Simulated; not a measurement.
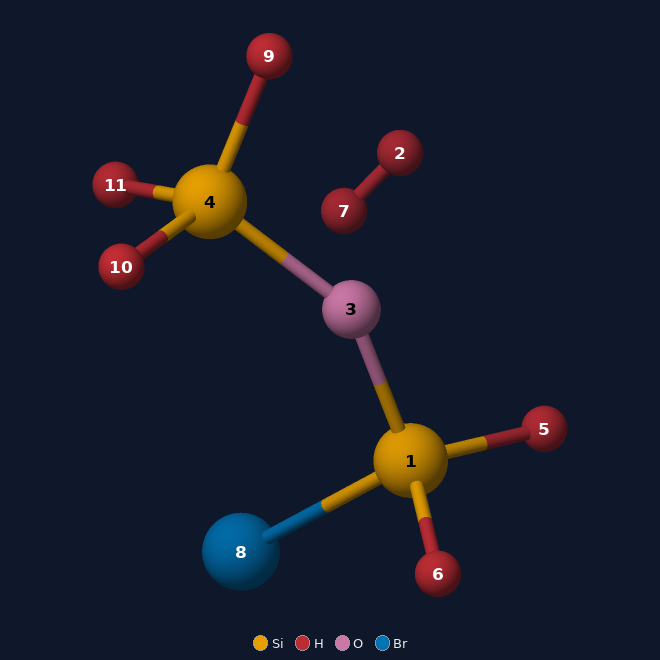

Computed geometry: PBE0-D4/def2-TZVP optimisation. No frequency run is at hand to confirm it as a minimum.

What is the geometry at O3?

O3 has 2 neighbours (Si1 at 1.62, Si4 at 1.64 Å); the arrangement is bent.

What is the geometry at Si1?

Si1 has 4 neighbours (O3 at 1.62, H5 at 1.48, H6 at 1.48, Br8 at 2.22 Å); the arrangement is tetrahedral.

How are the neighbours of atom 4 arranged?

Si4 has 4 neighbours (O3 at 1.64, H9 at 1.48, H10 at 1.48, H11 at 1.48 Å); the arrangement is tetrahedral.

What is the dihedral angle Br8–Si1–O3–Si4?

16° in size, that is syn (eclipsed).

The PBE0-D4/def2-TZVP run behind this (11 atoms in its input) took 2.4 min (wall time) on 8 threads of AMD EPYC 7B13. The host was shared with other jobs. The program was a development build.
